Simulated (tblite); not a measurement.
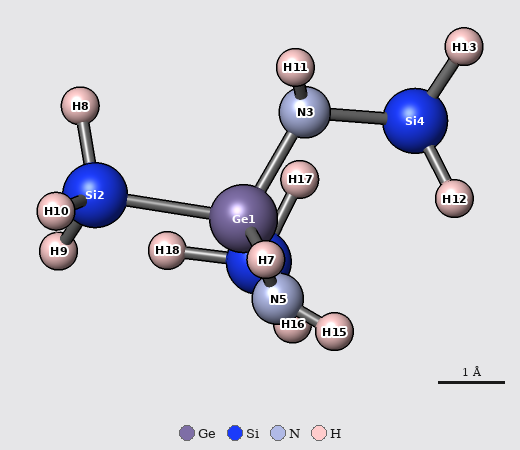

Fig. 1: The starting structure (ball-and-stick view, seen at a tilt; atoms are numbered from 1 in the order of the input). Sticks mark near contacts. Bond lengths as drawn: Ge–H 1.54 Å, Ge–N 1.89 to 1.91 Å, Ge–Si 2.31 Å, H–N 1.02 Å, H–Si 1.40 to 1.43 Å and N–Si 1.83 Å.

Geometry relaxation of GeSi3N2H12 (part 1 of 2)

GeSi3N2H12, SMILES [SiH3][NH][GeH]([SiH3])[NH][SiH3], computed with GFN2-xTB geometry optimisation, gas phase (tblite 0.8.0).

Output:
```
step      E/eV     max force
  0    -520.34875    2.770
  1    -520.68427    1.113
  2    -520.78773    0.582
  3    -520.81348    0.468
  4    -520.86905    0.683
  5    -520.89524    0.715
  6    -520.96343    0.449
  7    -520.98210    0.286
  8    -520.99519    0.275
  9    -521.00825    0.367
 10    -521.02439    0.341
 11    -521.03897    0.262
 12    -521.04819    0.199
 13    -521.05337    0.187
 14    -521.05745    0.141
 15    -521.06089    0.140
 16    -521.06456    0.146
 17    -521.06847    0.166
 18    -521.07203    0.167
 19    -521.07484    0.116
 20    -521.07726    0.123
 21    -521.07978    0.156
 22    -521.08295    0.144
 23    -521.08678    0.175
 24    -521.09076    0.162
 25    -521.09462    0.162
 26    -521.09824    0.145
 27    -521.10170    0.154
 28    -521.10524    0.125
 29    -521.10861    0.171
 30    -521.11141    0.177
 31    -521.11359    0.127
 32    -521.11426    0.296
 33    -521.11637    0.144
 34    -521.11766    0.119
 35    -521.12120    0.111
 36    -521.12303    0.149
 37    -521.12469    0.132
 38    -521.12593    0.082
 39    -521.12736    0.092
 40    -521.12922    0.108
 41    -521.13129    0.106
 42    -521.13270    0.106
 43    -521.13337    0.104
 44    -521.13394    0.098
 45    -521.13469    0.073
 46    -521.13710    0.101
 47    -521.13806    0.081
 48    -521.13901    0.064
 49    -521.13956    0.062
 50    -521.14030    0.104
 51    -521.14117    0.117
 52    -521.14210    0.087
 53    -521.14279    0.053
 54    -521.14330    0.053
 55    -521.14379    0.081
 56    -521.14436    0.096
 57    -521.14497    0.076
 58    -521.14552    0.070
 59    -521.14598    0.057
 60    -521.14636    0.053
 61    -521.14666    0.053
 62    -521.14691    0.040
 63    -521.14716    0.046
 64    -521.14745    0.041
 65    -521.14775    0.056
 66    -521.14798    0.036
 67    -521.14816    0.048
 68    -521.14837    0.050
 69    -521.14875    0.049
 70    -521.14931    0.064
 71    -521.14986    0.057
 72    -521.15024    0.058
 73    -521.15053    0.059
 74    -521.15091    0.066
 75    -521.15148    0.079
 76    -521.15216    0.078
 77    -521.15272    0.074
 78    -521.15312    0.073
 79    -521.15351    0.088
 80    -521.15417    0.079
 81    -521.15515    0.090
 82    -521.15639    0.099
 83    -521.15745    0.089
 84    -521.15824    0.169
 85    -521.15907    0.077
 86    -521.15976    0.057
 87    -521.16018    0.055
 88    -521.16058    0.049
 89    -521.16138    0.060
 90    -521.16209    0.065
 91    -521.16264    0.041
 92    -521.16287    0.042
 93    -521.16303    0.031
 94    -521.16322    0.042
 95    -521.16346    0.063
 96    -521.16376    0.048
 97    -521.16412    0.056
 98    -521.16432    0.053
 99    -521.16462    0.042
100    -521.16489    0.037
101    -521.16514    0.032
102    -521.16534    0.040
103    -521.16556    0.045
104    -521.16581    0.043
105    -521.16608    0.044
106    -521.16632    0.041
107    -521.16652    0.032
108    -521.16669    0.027
109    -521.16683    0.030
110    -521.16700    0.033
111    -521.16719    0.035
112    -521.16735    0.031
113    -521.16746    0.025
114    -521.16755    0.021
115    -521.16766    0.025
116    -521.16784    0.036
117    -521.16816    0.054
118    -521.16862    0.064
119    -521.16910    0.051
120    -521.16942    0.035
121    -521.16961    0.038
122    -521.16981    0.042
123    -521.17011    0.065
124    -521.17057    0.075
125    -521.17100    0.059
126    -521.17145    0.050
127    -521.17187    0.044
128    -521.17228    0.046
129    -521.17256    0.044
130    -521.17279    0.040
131    -521.17301    0.049
132    -521.17328    0.047
133    -521.17358    0.042
134    -521.17386    0.036
135    -521.17406    0.027
136    -521.17420    0.021
137    -521.17427    0.019
138    -521.17431    0.018
139    -521.17435    0.015
140    -521.17440    0.015
141    -521.17443    0.016
142    -521.17446    0.012
143    -521.17449    0.013
144    -521.17455    0.014
145    -521.17461    0.023
146    -521.17467    0.027
147    -521.17473    0.024
148    -521.17480    0.021
149    -521.17489    0.021
150    -521.17499    0.024
151    -521.17506    0.025
152    -521.17512    0.022
153    -521.17518    0.021
154    -521.17524    0.017
155    -521.17530    0.020
156    -521.17535    0.019
157    -521.17540    0.018
158    -521.17546    0.019
159    -521.17551    0.014
160    -521.17554    0.008
161    -521.17555    0.005
```

Trajectory as extended XYZ (Å, eV, eV/Å), 28 frames, from step=0 to step=161:
```
18
Properties=species:S:1:pos:R:3:forces:R:3 step=0 energy=-520.34875
Ge   -0.7647   -0.1573    0.7052    0.3660  -0.5340  -0.2800
Si   -3.0436   -0.5219    0.6479    0.9520  -0.1790  -0.6910
N    -0.1539    0.4927   -0.9643    1.6480  -0.4340   0.0470
Si    1.5935    0.1362   -1.3675   -2.5150   1.1560   0.1120
N     0.1378   -1.7847    1.1474   -0.5390  -0.4680  -1.2230
Si   -0.0755   -3.1490   -0.0505    0.0910   2.3260   1.4370
H    -0.4518    0.8721    1.8004    0.4420   0.0200   0.1590
H    -3.5033   -0.3254   -0.6942   -0.3610   0.0580  -0.6260
H    -3.3159   -1.8417    1.0768   -0.3540  -0.9810   0.3210
H    -3.7125    0.3880    1.4815   -0.7210   0.9190   0.8540
H    -0.5110    1.4052   -1.2453    0.2600  -0.4520   0.1750
H     2.3698    0.1718   -0.1912    0.7630   0.0590   1.0360
H     2.0501    1.1206   -2.3021    0.1010   0.5440  -0.3870
H     1.6637   -1.1393   -1.9666    0.0400  -0.9850  -0.5090
H     1.0700   -1.6909    1.5456   -0.3550  -0.0750  -0.2640
H     0.7147   -4.2389    0.3514    0.8070  -0.9230   0.5380
H     0.3039   -2.6940   -1.3449    0.1930   0.0750  -0.8340
H    -1.4538   -3.5125   -0.1007   -0.8180  -0.1270   0.1330
18
Properties=species:S:1:pos:R:3:forces:R:3 step=6 energy=-520.96343
Ge   -0.7608   -0.1676    0.7002   -0.2910   0.0840   0.1350
Si   -3.0690   -0.5457    0.6144   -0.0760   0.0150  -0.0690
N    -0.0455    0.4563   -0.8709    0.2780   0.0430  -0.2260
Si    1.5929    0.1795   -1.3726   -0.1920   0.1130   0.0630
N     0.0891   -1.7418    1.0422   -0.0290  -0.4470  -0.0290
Si   -0.0717   -3.0936   -0.0302   -0.0190   0.0620   0.0100
H    -0.3037    0.8172    1.8003    0.1540  -0.1100   0.0780
H    -3.5696   -0.3281   -0.7646    0.0100  -0.0970   0.3010
H    -3.3751   -1.9092    1.0956   -0.0360   0.2860  -0.1340
H    -3.7386    0.4232    1.5111    0.0340  -0.1680  -0.1660
H    -0.4688    1.2998   -1.2128   -0.0720   0.0770  -0.1210
H     2.4147    0.1896   -0.1626    0.2490   0.0310  -0.0030
H     2.0097    1.2117   -2.3284   -0.1150   0.0040   0.1050
H     1.6527   -1.1418   -1.9948    0.1050   0.0330  -0.1020
H     0.9846   -1.7043    1.4949    0.1200   0.1160   0.0940
H     0.7614   -4.2044    0.4403    0.0130   0.1450   0.1090
H     0.3001   -2.7411   -1.3999   -0.0280  -0.1690  -0.0940
H    -1.4848   -3.4691   -0.0332   -0.1040  -0.0180   0.0500
18
Properties=species:S:1:pos:R:3:forces:R:3 step=12 energy=-521.04819
Ge   -0.7721   -0.1751    0.7148    0.0770   0.1630   0.0300
Si   -3.0799   -0.5393    0.6000    0.0600   0.0630   0.0480
N    -0.0170    0.4706   -0.8455    0.0360   0.0120  -0.0310
Si    1.6131    0.1994   -1.3533    0.0360  -0.0050   0.0210
N     0.0593   -1.7716    1.0413    0.0310  -0.0120  -0.0440
Si   -0.0902   -3.1033   -0.0488   -0.0320  -0.0510   0.0740
H    -0.1904    0.7415    1.8280   -0.0770  -0.1100  -0.0020
H    -3.6159   -0.3564   -0.7443   -0.0210   0.0210  -0.1340
H    -3.4234   -1.8751    1.0670   -0.0180  -0.1100   0.0240
H    -3.7589    0.4038    1.4836   -0.0840   0.1150   0.0590
H    -0.4687    1.2740   -1.2507   -0.0270  -0.0500  -0.0100
H     2.5144    0.2093   -0.1830   -0.0320   0.0070  -0.1650
H     1.9504    1.2627   -2.3030   -0.0210   0.0360   0.0550
H     1.6925   -1.1033   -2.0348    0.0610   0.1180   0.0500
H     0.9607   -1.6780    1.4830    0.0210  -0.0750  -0.0380
H     0.7831   -4.1362    0.5167   -0.0390   0.0040  -0.0320
H     0.2799   -2.8359   -1.4519   -0.0850  -0.1040   0.1460
H    -1.5194   -3.4564    0.0098    0.1130  -0.0230  -0.0510
18
Properties=species:S:1:pos:R:3:forces:R:3 step=18 energy=-521.07203
Ge   -0.7676   -0.1580    0.7183   -0.0060  -0.0950   0.0000
Si   -3.0914   -0.5211    0.6026    0.0630   0.0390   0.0310
N     0.0003    0.4823   -0.8360   -0.0890   0.0220   0.0910
Si    1.6238    0.2234   -1.3570    0.0560  -0.0140   0.0080
N     0.0561   -1.7674    1.0277    0.0230   0.0230   0.0100
Si   -0.1007   -3.1198   -0.0254   -0.0400  -0.0650  -0.0090
H    -0.1662    0.6869    1.8598   -0.0470   0.0420   0.0320
H    -3.6231   -0.3604   -0.7527    0.0270   0.0440  -0.0420
H    -3.4365   -1.8682    1.0552    0.0240   0.0060   0.0250
H    -3.7881    0.4271    1.4792    0.0000   0.0190  -0.0230
H    -0.4814    1.2474   -1.2775   -0.0230  -0.0220  -0.0290
H     2.5615    0.2229   -0.2287    0.0050   0.0360   0.0320
H     1.9224    1.3108   -2.2790    0.0320   0.1390  -0.0870
H     1.7342   -1.0648   -2.0430    0.0010  -0.0420  -0.0430
H     0.9627   -1.6980    1.4639   -0.0100   0.0280  -0.0090
H     0.7870   -4.1276    0.5441    0.0190  -0.1050   0.0460
H     0.2449   -2.9116   -1.4333    0.0350   0.0130  -0.0690
H    -1.5202   -3.4730    0.0108   -0.0680  -0.0670   0.0380
18
Properties=species:S:1:pos:R:3:forces:R:3 step=24 energy=-521.09076
Ge   -0.7614   -0.1711    0.7304    0.0390  -0.0660  -0.0960
Si   -3.0843   -0.4931    0.6057   -0.0490  -0.0300  -0.0530
N     0.0162    0.5041   -0.8072    0.0520   0.0620  -0.0080
Si    1.6342    0.2621   -1.3757   -0.0320   0.0620  -0.0110
N     0.0666   -1.7882    1.0056   -0.0410   0.0140   0.0300
Si   -0.1167   -3.1732   -0.0095    0.0600   0.0530   0.0130
H    -0.1988    0.6676    1.8972    0.0210  -0.0040   0.0020
H    -3.5933   -0.3326   -0.7659    0.0460   0.0120   0.0740
H    -3.4230   -1.8462    1.0611    0.0000   0.0950  -0.0100
H    -3.8066    0.4616    1.4612    0.0650  -0.0370  -0.0560
H    -0.5118    1.2036   -1.3062    0.0050  -0.0960   0.0450
H     2.5837    0.2583   -0.2538   -0.0370   0.0430  -0.0030
H     1.9122    1.3910   -2.2819   -0.0450  -0.1380   0.0730
H     1.7625   -1.0354   -2.0633   -0.0360   0.1290  -0.0130
H     0.9713   -1.7042    1.4451   -0.0270  -0.0620  -0.0530
H     0.7767   -4.1790    0.5766   -0.0840   0.0090  -0.0200
H     0.2321   -2.9634   -1.4241    0.0010  -0.0310   0.0380
H    -1.5419   -3.5311    0.0337    0.0610  -0.0140   0.0490
18
Properties=species:S:1:pos:R:3:forces:R:3 step=30 energy=-521.11141
Ge   -0.7461   -0.1967    0.7263    0.0040   0.1010   0.1460
Si   -3.0668   -0.4583    0.5893   -0.0250  -0.0250  -0.0430
N     0.0608    0.5631   -0.7432   -0.0110   0.0300  -0.0200
Si    1.6499    0.3367   -1.3818   -0.0370   0.0360   0.0090
N     0.0544   -1.8224    0.9860    0.0380  -0.0660   0.0210
Si   -0.1315   -3.2337    0.0129   -0.0100  -0.0390   0.0040
H    -0.2073    0.6063    1.9349    0.0240  -0.0530  -0.0740
H    -3.5528   -0.2889   -0.7825   -0.0010  -0.0150  -0.0580
H    -3.4267   -1.7901    1.0674   -0.0380  -0.0430  -0.0130
H    -3.8047    0.5025    1.4117    0.0540   0.0660   0.0310
H    -0.5572    1.0872   -1.3392   -0.0270  -0.0010  -0.0540
H     2.6169    0.3380   -0.2857    0.0050   0.0050   0.0860
H     1.8671    1.4780   -2.2730    0.0010   0.0040  -0.0420
H     1.7881   -0.9277   -2.1184   -0.0300  -0.0030  -0.0270
H     0.9724   -1.7400    1.3923    0.0660  -0.0180   0.0330
H     0.7320   -4.2384    0.6358    0.0200  -0.0040  -0.0190
H     0.2138   -3.0727   -1.4089    0.0020   0.0020   0.0370
H    -1.5446   -3.6121    0.1052   -0.0350   0.0220  -0.0170
18
Properties=species:S:1:pos:R:3:forces:R:3 step=36 energy=-521.12303
Ge   -0.7402   -0.2034    0.7410   -0.0090   0.0040  -0.0560
Si   -3.0722   -0.4600    0.5720    0.1340   0.0440   0.0480
N     0.0600    0.5939   -0.7272   -0.0900   0.0020   0.0160
Si    1.6450    0.3643   -1.3735   -0.0240  -0.0470   0.0520
N     0.0647   -1.8386    0.9951    0.0280   0.0180   0.0010
Si   -0.1370   -3.2505    0.0264   -0.0350  -0.0150   0.0060
H    -0.1815    0.5891    1.9342    0.0270  -0.0100   0.0050
H    -3.5394   -0.2855   -0.8069   -0.0040  -0.0170  -0.0160
H    -3.4461   -1.7857    1.0593   -0.0470  -0.0100  -0.0280
H    -3.7659    0.5311    1.4029    0.0220   0.0000  -0.0290
H    -0.5789    1.0481   -1.3621    0.0150  -0.0580   0.0290
H     2.6040    0.3617   -0.2639   -0.0570   0.0000  -0.0240
H     1.8566    1.4867   -2.2850    0.0220   0.0880  -0.0340
H     1.7717   -0.8886   -2.1359   -0.0010  -0.0180   0.0310
H     0.9910   -1.7619    1.3878   -0.0060   0.0080   0.0110
H     0.7266   -4.2593    0.6389    0.0200  -0.0310   0.0110
H     0.2146   -3.0924   -1.3921   -0.0060   0.0090  -0.0100
H    -1.5553   -3.6182    0.1177    0.0090   0.0310  -0.0130
18
Properties=species:S:1:pos:R:3:forces:R:3 step=42 energy=-521.13270
Ge   -0.7161   -0.2187    0.7480    0.0240  -0.0470   0.0400
Si   -3.0371   -0.4470    0.5604   -0.0560  -0.0140  -0.0090
N     0.0447    0.6266   -0.7066    0.0320  -0.0400  -0.0380
Si    1.6236    0.4102   -1.3722    0.0310   0.0080  -0.0220
N     0.0856   -1.8592    0.9892    0.0040   0.0170   0.0040
Si   -0.1451   -3.2866    0.0486    0.0260   0.0410  -0.0200
H    -0.1437    0.5545    1.9436    0.0180   0.0030  -0.0040
H    -3.5066   -0.2859   -0.8218    0.0440   0.0150  -0.0080
H    -3.4852   -1.7583    1.0289    0.0140   0.0120   0.0120
H    -3.7124    0.5718    1.3688   -0.0060   0.0180   0.0020
H    -0.6183    0.9620   -1.3854   -0.0990   0.0140  -0.0360
H     2.5660    0.3998   -0.2552    0.0100   0.0170   0.0260
H     1.8424    1.5386   -2.2854   -0.0270  -0.0050   0.0530
H     1.7579   -0.8403   -2.1361   -0.0030  -0.0250   0.0070
H     1.0109   -1.7836    1.3838    0.0010  -0.0220  -0.0010
H     0.7175   -4.3030    0.6560   -0.0340   0.0100   0.0060
H     0.2051   -3.1282   -1.3707    0.0000  -0.0130  -0.0270
H    -1.5714   -3.6220    0.1349    0.0220   0.0130   0.0140
18
Properties=species:S:1:pos:R:3:forces:R:3 step=48 energy=-521.13901
Ge   -0.7008   -0.2315    0.7538   -0.0110   0.0180   0.0250
Si   -3.0238   -0.4424    0.5578   -0.0290  -0.0120  -0.0110
N     0.0175    0.6103   -0.7270   -0.0230  -0.0420   0.0200
Si    1.6100    0.4198   -1.3699   -0.0530   0.0140   0.0060
N     0.1068   -1.8664    0.9927    0.0090  -0.0030  -0.0160
Si   -0.1376   -3.2843    0.0436    0.0000  -0.0110   0.0000
H    -0.1120    0.5471    1.9395    0.0140   0.0050  -0.0260
H    -3.4634   -0.2806   -0.8354    0.0300   0.0160   0.0140
H    -3.5024   -1.7456    1.0207    0.0190   0.0290   0.0180
H    -3.6850    0.5979    1.3517   -0.0190  -0.0030  -0.0090
H    -0.6706    0.9209   -1.3962    0.0600  -0.0220  -0.0060
H     2.5360    0.4228   -0.2351   -0.0200   0.0030  -0.0190
H     1.8298    1.5640   -2.2626   -0.0180  -0.0380   0.0220
H     1.7473   -0.8402   -2.1217    0.0360   0.0350   0.0030
H     1.0300   -1.8021    1.3924    0.0130   0.0020   0.0020
H     0.6954   -4.3177    0.6600    0.0130   0.0010  -0.0050
H     0.2047   -3.1377   -1.3789    0.0140  -0.0020  -0.0080
H    -1.5645   -3.6035    0.1435   -0.0340   0.0090  -0.0090
18
Properties=species:S:1:pos:R:3:forces:R:3 step=54 energy=-521.14330
Ge   -0.6976   -0.2443    0.7719    0.0130   0.0160  -0.0380
Si   -3.0201   -0.4299    0.5553    0.0160   0.0030   0.0140
N    -0.0065    0.5872   -0.7247   -0.0080   0.0000  -0.0310
Si    1.5901    0.4369   -1.3615    0.0180  -0.0030   0.0050
N     0.1233   -1.8758    0.9824   -0.0160  -0.0320   0.0080
Si   -0.1401   -3.2961    0.0426   -0.0060  -0.0200   0.0080
H    -0.0754    0.5344    1.9351    0.0090   0.0190   0.0030
H    -3.4168   -0.2628   -0.8496    0.0000  -0.0080   0.0180
H    -3.5104   -1.7235    1.0283   -0.0090   0.0080   0.0000
H    -3.6836    0.6230    1.3291   -0.0230   0.0040  -0.0040
H    -0.6901    0.8627   -1.4137    0.0050  -0.0280   0.0430
H     2.5185    0.4531   -0.2335    0.0070   0.0010   0.0530
H     1.7992    1.5904   -2.2391   -0.0280   0.0170  -0.0270
H     1.7678   -0.8090   -2.1229    0.0180  -0.0100  -0.0210
H     1.0451   -1.8189    1.3870   -0.0020   0.0120  -0.0160
H     0.6822   -4.3322    0.6720    0.0000   0.0060  -0.0240
H     0.2052   -3.1693   -1.3837   -0.0040   0.0020   0.0380
H    -1.5732   -3.5952    0.1540    0.0090   0.0140  -0.0290
18
Properties=species:S:1:pos:R:3:forces:R:3 step=60 energy=-521.14636
Ge   -0.6845   -0.2531    0.7789   -0.0160  -0.0330   0.0370
Si   -3.0089   -0.4145    0.5593    0.0140   0.0200   0.0110
N    -0.0175    0.5691   -0.7274    0.0340  -0.0140   0.0140
Si    1.5853    0.4586   -1.3555    0.0260  -0.0070  -0.0100
N     0.1288   -1.8931    0.9818   -0.0130   0.0150   0.0320
Si   -0.1466   -3.3160    0.0503   -0.0030   0.0270  -0.0030
H    -0.0395    0.5269    1.9303    0.0010   0.0030  -0.0100
H    -3.3753   -0.2523   -0.8538   -0.0160  -0.0170  -0.0050
H    -3.5246   -1.6967    1.0330   -0.0080  -0.0160   0.0080
H    -3.6878    0.6500    1.3036    0.0050   0.0070   0.0080
H    -0.7129    0.7929   -1.4205   -0.0180   0.0090  -0.0450
H     2.4988    0.4846   -0.2116   -0.0220   0.0080  -0.0160
H     1.7568    1.6216   -2.2304    0.0040   0.0100  -0.0050
H     1.7946   -0.7747   -2.1331    0.0200   0.0080   0.0140
H     1.0576   -1.8317    1.3702   -0.0040  -0.0060  -0.0140
H     0.6731   -4.3545    0.6758   -0.0090  -0.0150   0.0040
H     0.2048   -3.1994   -1.3733    0.0070   0.0100  -0.0130
H    -1.5847   -3.5870    0.1513   -0.0030  -0.0100  -0.0080
18
Properties=species:S:1:pos:R:3:forces:R:3 step=66 energy=-521.14798
Ge   -0.6860   -0.2567    0.7848    0.0110   0.0270  -0.0200
Si   -3.0095   -0.4117    0.5691   -0.0260  -0.0150  -0.0050
N    -0.0184    0.5443   -0.7356   -0.0150   0.0100  -0.0210
Si    1.5880    0.4537   -1.3568   -0.0120   0.0030   0.0030
N     0.1214   -1.8972    1.0016    0.0000   0.0000  -0.0090
Si   -0.1474   -3.3067    0.0464   -0.0050  -0.0060  -0.0010
H    -0.0313    0.5409    1.9188   -0.0030  -0.0120   0.0030
H    -3.3744   -0.2620   -0.8465   -0.0120  -0.0050   0.0070
H    -3.5254   -1.6956    1.0420    0.0000   0.0050   0.0130
H    -3.6943    0.6538    1.3075    0.0170   0.0010   0.0030
H    -0.7106    0.7876   -1.4274    0.0070  -0.0290   0.0170
H     2.4839    0.4885   -0.2008    0.0160   0.0140  -0.0070
H     1.7491    1.6188   -2.2325    0.0100  -0.0090   0.0080
H     1.8187   -0.7792   -2.1279    0.0200   0.0030   0.0030
H     1.0606   -1.8302    1.3633    0.0010  -0.0020   0.0070
H     0.6662   -4.3549    0.6646   -0.0080  -0.0070   0.0080
H     0.2129   -3.1843   -1.3745    0.0110   0.0240  -0.0090
H    -1.5856   -3.5782    0.1329   -0.0120  -0.0030   0.0000
18
Properties=species:S:1:pos:R:3:forces:R:3 step=72 energy=-521.15024
Ge   -0.6800   -0.2640    0.7888   -0.0130  -0.0220  -0.0130
Si   -3.0092   -0.4050    0.5763    0.0290   0.0000   0.0060
N    -0.0255    0.5258   -0.7445    0.0250  -0.0340   0.0240
Si    1.5857    0.4756   -1.3576    0.0260   0.0080   0.0170
N     0.1154   -1.9134    1.0107    0.0130   0.0140  -0.0280
Si   -0.1575   -3.3165    0.0464   -0.0040   0.0020   0.0000
H    -0.0039    0.5295    1.9122   -0.0130   0.0000  -0.0080
H    -3.3689   -0.2732   -0.8424   -0.0140  -0.0020   0.0050
H    -3.5423   -1.6754    1.0653    0.0050   0.0050   0.0190
H    -3.6749    0.6839    1.2976    0.0040  -0.0040   0.0020
H    -0.7245    0.7041   -1.4471   -0.0240   0.0050  -0.0520
H     2.4700    0.5382   -0.1949    0.0190   0.0130   0.0170
H     1.7297    1.6465   -2.2272   -0.0060   0.0000  -0.0110
H     1.8783   -0.7466   -2.1262   -0.0220   0.0060   0.0100
H     1.0648   -1.8449    1.3456   -0.0090   0.0010   0.0270
H     0.6317   -4.3803    0.6710    0.0010   0.0060  -0.0100
H     0.2267   -3.1740   -1.3678   -0.0080  -0.0070   0.0120
H    -1.5980   -3.5796    0.1229   -0.0080   0.0110  -0.0180
```

The GFN2-xTB geometry optimisation behind this (18 atoms in its input) took 9.2 s of wall time on one thread of Arm Neoverse V1. The host was shared, so the time is rough.
